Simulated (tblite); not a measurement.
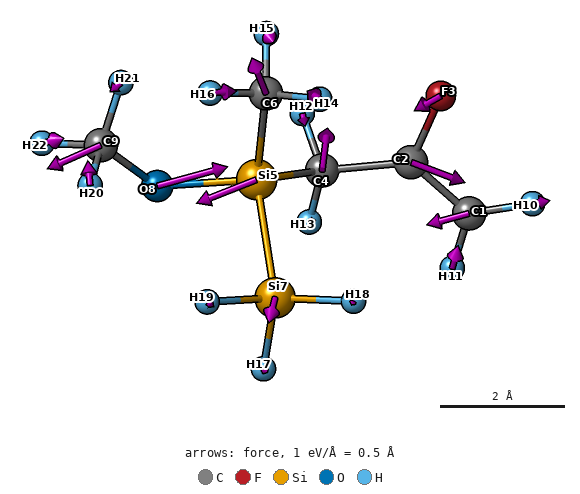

Starting geometry of C₅H₁₃FOSi₂ with the computed forces as purple arrows. A ball-and-stick model, seen at a tilt.

Theory: tblite, GFN2-xTB geometry optimisation, gas phase. 

### What follows when this structure is relaxed?

It isn't relaxed: the largest force vector, on O8, is 2.45 eV/Å. The final displacements have little in common with the starting forces (cosine between the two patterns 0.16). Over 135 geometry steps the energy falls by 79.2 kJ/mol. The largest move after the best rigid fit is that of H21, 0.87 Å. Largest moves by element: H 0.87 Å, C 0.49 Å, O 0.47 Å, Si 0.22 Å, F 0.15 Å. Some distances before and after: Si5–O8 1.738 → 1.639 Å, C4–Si5 1.835 → 1.922 Å, Si5–Si7 2.239 → 2.320 Å, Si5–C6 1.854 → 1.912 Å. Among the angles between lasting bonds that change: Si5–O8–C9 111.6° → 127.1°, Si7–Si5–O8 104.9° → 112.5°, C2–C4–Si5 116.9° → 109.8°. Among other motions, groups turn about Si5–O8 by about 40°, Si5–C6 by about 25°.

Run time: the GFN2-xTB geometry optimisation behind this (22 atoms in its input) took 1.4 s of wall time on one thread of Arm Neoverse V1, with a peak memory of 0.18 GiB. The host was shared with other jobs, which can slow a run.
